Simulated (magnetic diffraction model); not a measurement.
# Magnetic Bragg lines of HoFe₄P₁₂

A calculated neutron powder pattern of HoFe₄P₁₂ in the cubic space group Im3̄, a = 7.971 Å, at a wavelength of 1.594 Å. The crystal is hypothetical, and its magnetic structure is assumed: collinear order with propagation vector (1, 0, 0), moments of 8.8 μ_B on Ho and 2.44 μ_B on Fe along a; form factor of Ho³⁺ and Fe²⁺. Intensities are relative to the strongest nuclear line (100).

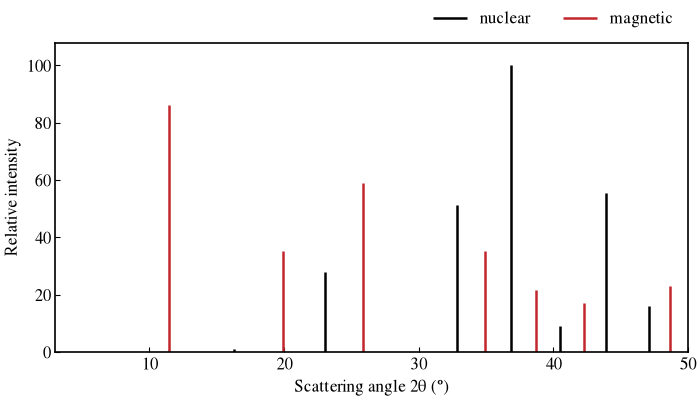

Order with this vector puts magnetic lines where the nuclei give none: the strongest in the plot, 0 1 0, is at 11.5°, followed by 2 1 0 at 25.8°.
